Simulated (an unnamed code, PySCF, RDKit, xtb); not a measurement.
# CH12OSi4: ranking a sample of isomers

Which of a sample of isomers of CH12OSi4 is the most stable in the gas at 298.15 K, and what are its properties? The sample is small against all isomers, and the most stable one of this formula need not be in it.

Plan: many cheap relaxations first (GFN2-xTB), then density-functional screening, relaxation at r2SCAN-D4/def2-SVP, vibrations (at GFN2-xTB) and a final energy. The numbers are computed, not measured.

### Step 1. Candidates

Isomers were taken from a list of plausible structures; this is a sample, not all of them. That gives 14 candidates.

| label | SMILES | spin |
| --- | --- | --- |
| c076 | O[SiH2]C[SiH]([SiH3])[SiH3] | singlet |
| c360 | CO[SiH2][SiH]([SiH3])[SiH3] | singlet |
| c419 | C[Si@](O)([SiH3])[SiH2][SiH3] | singlet |
| c467 | O[SiH2]C[SiH2][SiH2][SiH3] | singlet |
| c565 | CO[SiH2][SiH2][SiH2][SiH3] | singlet |
| c582 | C[Si]([SiH3])([SiH3])[SiH2]O | singlet |
| c609 | C[SiH2][Si@@H]([SiH3])[SiH2]O | singlet |
| c677 | [SiH3]O[SiH2]C([SiH3])[SiH3] | singlet |
| c798 | [SiH3]C[Si@@H]([SiH3])O[SiH3] | singlet |
| c807 | CO[Si@H]([SiH3])[SiH2][SiH3] | singlet |
| c850 | CO[Si]([SiH3])([SiH3])[SiH3] | singlet |
| c871 | C[Si]([SiH3])([SiH3])O[SiH3] | singlet |
| c896 | [SiH3][SiH2]OC([SiH3])[SiH3] | singlet |
| c998 | [SiH3]C[SiH2]O[SiH2][SiH3] | singlet |

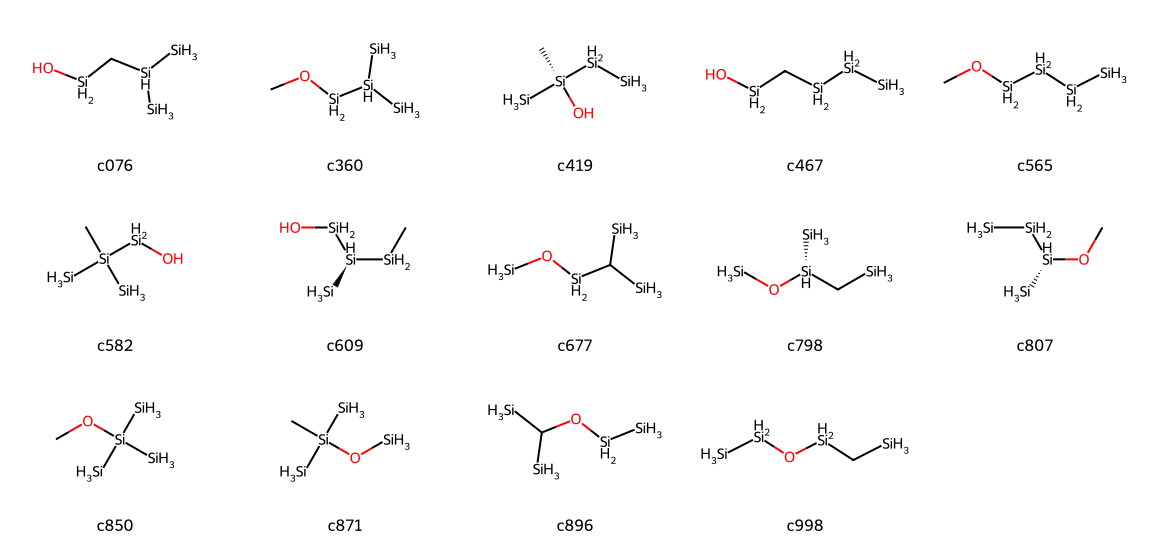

Structural formulas of the candidates.

Candidates are built by distance geometry, with a force field where one applies, in up to four conformers (letters a to d).

### Step 2. Cheap relaxation of all starts

All 44 starts are relaxed the same way. One of them, c360b (taken from a list of plausible isomers, embedded by distance geometry and MMFF94), in full:

start.xyz reads:

```xyz
18
c360b
C     -3.028036     0.046606     2.554090
O     -2.148135    -0.722386     1.679074
Si    -0.628247    -0.065271     1.458973
Si     0.566888    -1.488302     0.081595
Si     0.644454    -3.520095     1.067309
Si    -0.501793    -1.692608    -1.830544
H     -3.212739     1.046032     2.130687
H     -2.665731     0.118929     3.519917
H     -3.993973    -0.482127     2.572831
H     -0.714113     1.240015     0.873180
H      0.052800     0.036929     2.737655
H      1.997720    -0.957398    -0.101840
H      1.385332    -4.460419     0.265414
H      1.239117    -3.472885     2.419817
H     -0.755281    -4.055199     1.244264
H     -1.858130    -2.283577    -1.642518
H     -0.699612    -0.356289    -2.542376
H      0.163849    -2.544065    -2.759849
```

Launch:

```console
$ xtb start.xyz --gfn 2 --opt
```

The program printed, cut to the lines that bear on the results:

```text
* xtb version 6.7.1
[...]
          :  # basis functions                  60          :
[...]
          :  # electrons                        38          :
[...]
          :  Hamiltonian                  GFN2-xTB          :
[...]
          :  net charge                          0          :
          :  unpaired electrons                  0          :
[...]
   *** convergence criteria satisfied after 15 iterations ***
[...]
   *** GEOMETRY OPTIMIZATION CONVERGED AFTER 15 ITERATIONS ***
[...]
   *** convergence criteria satisfied after 3 iterations ***
[...]
         ::                     SUMMARY                     ::
         :::::::::::::::::::::::::::::::::::::::::::::::::::::
         :: total energy             -19.253145210020 Eh    ::
         :: gradient norm              0.000301229923 Eh/a0 ::
         :: HOMO-LUMO gap              3.784124515045 eV    ::
         ::.................................................::
         :: SCC energy               -19.422841456255 Eh    ::
         :: -> isotropic ES            0.051898521365 Eh    ::
         :: -> anisotropic ES         -0.000146613636 Eh    ::
         :: -> anisotropic XC          0.002611356328 Eh    ::
         :: -> dispersion             -0.014686321439 Eh    ::
         :: repulsion energy           0.169696246235 Eh    ::
         :: add. restraining           0.000000000000 Eh    ::
         :: total charge               0.000000000000 e     ::
         :::::::::::::::::::::::::::::::::::::::::::::::::::::
[...]
        19        2.0000           -0.3523776              -9.5887 (HOMO)
        20                         -0.2133136              -5.8046 (LUMO)
[...]
          | TOTAL ENERGY              -19.253145210020 Eh   |
          | GRADIENT NORM               0.000301229923 Eh/α |
          | HOMO-LUMO GAP               3.784124515045 eV   |
           -------------------------------------------------
[...]
```

### Step 3. Distinct minima at GFN2-xTB

44 of the 44 relaxations converged; 4 ended on a minimum already found. 40 distinct structures remain, the lowest 22 here:

| label | start | SMILES after | spin | energy (kcal/mol) |
| --- | --- | --- | --- | --- |
| c677c | drawn | [SiH3]O[SiH2]C([SiH3])[SiH3] | singlet | 0.0 |
| c677a | drawn | [SiH3]O[SiH2]C([SiH3])[SiH3] | singlet | 0.7 |
| c998c | drawn | [SiH3]C[SiH2]O[SiH2][SiH3] | singlet | 6.0 |
| c798b | drawn | [SiH3]C[Si@@H]([SiH3])O[SiH3] | singlet | 6.2 |
| c998d | drawn | [SiH3]C[SiH2]O[SiH2][SiH3] | singlet | 6.6 |
| c798d | drawn | [SiH3]C[Si@@H]([SiH3])O[SiH3] | singlet | 6.7 |
| c798a | drawn | [SiH3]C[Si@@H]([SiH3])O[SiH3] | singlet | 7.4 |
| c798c | drawn | [SiH3]C[Si@@H]([SiH3])O[SiH3] | singlet | 7.4 |
| c998a | drawn | [SiH3]C[SiH2]O[SiH2][SiH3] | singlet | 7.8 |
| c998b | drawn | [SiH3]C[SiH2]O[SiH2][SiH3] | singlet | 7.8 |
| c871b | drawn | C[Si]([SiH3])([SiH3])O[SiH3] | singlet | 13.4 |
| c871a | drawn | C[Si]([SiH3])([SiH3])O[SiH3] | singlet | 13.5 |
| c896a | drawn | [SiH3][SiH2]OC([SiH3])[SiH3] | singlet | 45.6 |
| c467a | drawn | O[SiH2]C[SiH2][SiH2][SiH3] | singlet | 55.4 |
| c076d | drawn | O[SiH2]C[SiH]([SiH3])[SiH3] | singlet | 55.7 |
| c076a | drawn | O[SiH2]C[SiH]([SiH3])[SiH3] | singlet | 55.9 |
| c467d | drawn | O[SiH2]C[SiH2][SiH2][SiH3] | singlet | 56.1 |
| c467c | drawn | O[SiH2]C[SiH2][SiH2][SiH3] | singlet | 56.7 |
| c467b | drawn | O[SiH2]C[SiH2][SiH2][SiH3] | singlet | 57.8 |
| c076c | drawn | O[SiH2]C[SiH]([SiH3])[SiH3] | singlet | 57.8 |
| c565a | drawn | CO[SiH2][SiH2][SiH2][SiH3] | singlet | 58.5 |
| c565b | drawn | CO[SiH2][SiH2][SiH2][SiH3] | singlet | 58.5 |

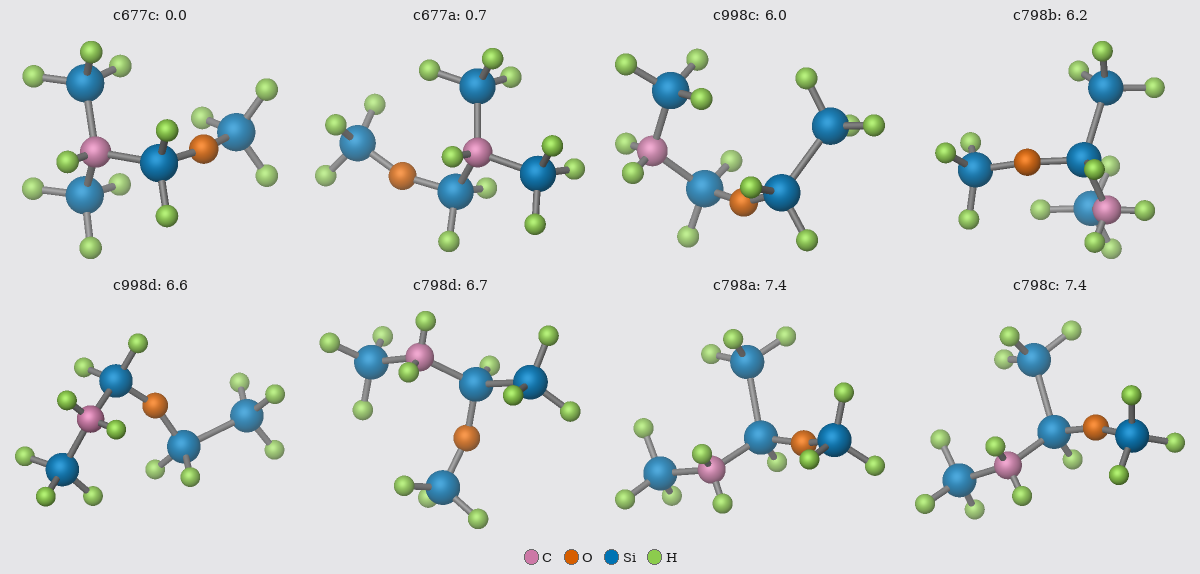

The 8 lowest minima that did not fall apart, with their GFN2-xTB energies in kcal/mol.

### Step 4. Second filter: single points

A choice of the minima (the low ones first, few conformers of a pattern, up to a cap) and the lowest that fell apart get a single point at r2SCAN-D4/def2-SVP on the tight-binding geometry, and one at HF/STO-3G for comparison. The lowest singlets are also tried as triplets at the same geometry (label ending in t). Within 30 kcal/mol but not screened, among others: c798a, c798c, c998a, c998b. The first, c677c:

input.yaml reads:

```yaml
crystal:
  periodic: [false, false, false]
  atoms:
    - {symbol: C, position_ang: [1.821796, -0.435255, 1.536788]}
    - {symbol: O, position_ang: [-0.609450, 0.825959, 0.621154]}
    - {symbol: Si, position_ang: [-2.124558, 0.352143, 0.913465]}
    - {symbol: Si, position_ang: [1.001956, 0.962499, 0.549522]}
    - {symbol: Si, position_ang: [1.401948, -0.342712, 3.388907]}
    - {symbol: Si, position_ang: [1.460129, -2.145906, 0.789812]}
    - {symbol: H, position_ang: [-2.102712, -0.855412, 1.740065]}
    - {symbol: H, position_ang: [-2.766083, 1.465345, 1.610861]}
    - {symbol: H, position_ang: [-2.725993, 0.092869, -0.393597]}
    - {symbol: H, position_ang: [1.335479, 0.897990, -0.875308]}
    - {symbol: H, position_ang: [1.303668, 2.282104, 1.109158]}
    - {symbol: H, position_ang: [2.900628, -0.275618, 1.450108]}
    - {symbol: H, position_ang: [-0.024166, -0.571386, 3.628684]}
    - {symbol: H, position_ang: [1.774472, 0.971931, 3.926445]}
    - {symbol: H, position_ang: [2.170116, -1.361535, 4.116122]}
    - {symbol: H, position_ang: [0.038272, -2.482480, 0.881922]}
    - {symbol: H, position_ang: [1.870817, -2.178922, -0.619575]}
    - {symbol: H, position_ang: [2.232909, -3.167093, 1.508691]}
basis:
  gaussian: {orbitals: def2-SVP}
hamiltonian: {xc: r2scan, dispersion: d4}
scf: {lower_state_search: "off"}
```

Launch:

```console
$ dft run input.yaml --threads 4 --pin off --max-ram 7830MiB --events-out events.jsonl --progress --plain --runs-dir runs
```

The program printed, cut to the lines that bear on the results:

```text
Warning: RAYON_NUM_THREADS=4 ignored (pool sized by the plan → 4); use --threads N
Functional definition: r2SCAN
  name "r2SCAN"
[...]
1781 factors; their error is unknown
[...]
mean field -34775.02260771 eV, -1277.9585094764 hartree, gradient 2.7e-6 eV, S^2 0.000000; 0 other end points of the search recorded, 0 dependent functions left out
reference -34775.02262208 eV, -1277.9585100044 hartree; 41, 41 occupied and 119, 119 virtual orbitals, 1781 factors
Total energy: -34775.17001124 eV, -1277.9639264563 hartree
Checks for a lower state left out: stability, starts, cluster_reference, orbital_swaps, neighbouring_geometries, increment
```

Run time: 2.8 s. Hardware: 4 threads of Arm Neoverse V2, shared host; peak memory 0.23 GiB.

Relative energies in kcal/mol, each column from its lowest structure that stays in one piece:

| label | SMILES | spin | GFN2-xTB | HF/STO-3G | r2SCAN-D4/def2-SVP |
| --- | --- | --- | --- | --- | --- |
| c677c | [SiH3]O[SiH2]C([SiH3])[SiH3] | singlet | 0.0 | 6.6 | 0.0 |
| c677a | [SiH3]O[SiH2]C([SiH3])[SiH3] | singlet | 0.7 | 5.7 | 0.2 |
| c998c | [SiH3]C[SiH2]O[SiH2][SiH3] | singlet | 6.0 | 1.8 | 3.7 |
| c798d | [SiH3]C[Si@@H]([SiH3])O[SiH3] | singlet | 6.7 | 1.5 | 3.7 |
| c798b | [SiH3]C[Si@@H]([SiH3])O[SiH3] | singlet | 6.2 | 2.4 | 3.9 |
| c998d | [SiH3]C[SiH2]O[SiH2][SiH3] | singlet | 6.6 | 1.0 | 4.0 |
| c871a | C[Si]([SiH3])([SiH3])O[SiH3] | singlet | 13.5 | 1.0 | 4.5 |
| c871b | C[Si]([SiH3])([SiH3])O[SiH3] | singlet | 13.4 | 0.0 | 4.7 |
| c998ct | [SiH3]C[SiH2]O[SiH2][SiH3] | triplet | – | – | 128.6 |
| c677ct | [SiH3]O[SiH2]C([SiH3])[SiH3] | triplet | – | – | 152.2 |

(Continued in part 2 of 3.)
